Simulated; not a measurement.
# Infrared lines of Li₃ClO

Li₃ClO in the cubic space group Pm3̄m, a = 3.769 Å. The modes were computed with LDA by linear response (a plane-wave cutoff of 980 eV and 6 × 6 × 6 k-points), at the computed lattice constants. Each line is drawn with a width of 6 cm⁻¹, chosen for the plot; the lines are those of transverse modes, and the longitudinal ones of polar modes lie higher.

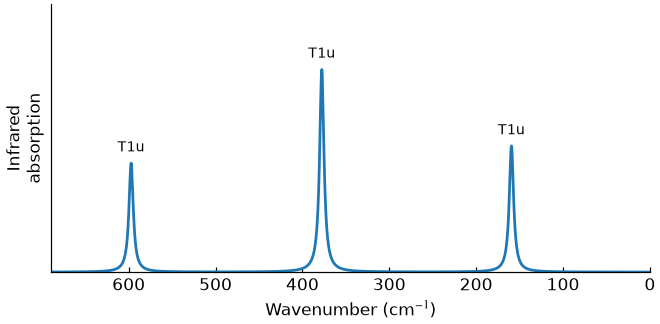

The primitive cell has five atoms, so there are 12 optical modes at the zone centre; they fall on four frequencies. The strongest infrared line is the T1u one at 377.7 cm⁻¹. The vibrations raise the dielectric constant from 3.29 (electrons alone) to 15.14.

| frequency (cm⁻¹) | modes | symmetry | infrared (strongest = 100) |
| --- | --- | --- | --- |
| 159.4 | 3 | T1u | 62 |
| 225.1 | 3 | T2u | 0 |
| 377.7 | 3 | T1u | 100 |
| 597.2 | 3 | T1u | 54 |

Measured cost: 31 s on 4 threads of Arm Neoverse V1, shared host (DFPT phonons, LDA, Li3ClO, 5 atoms, k-mesh 6×6×6, cutoff 979.6 eV).
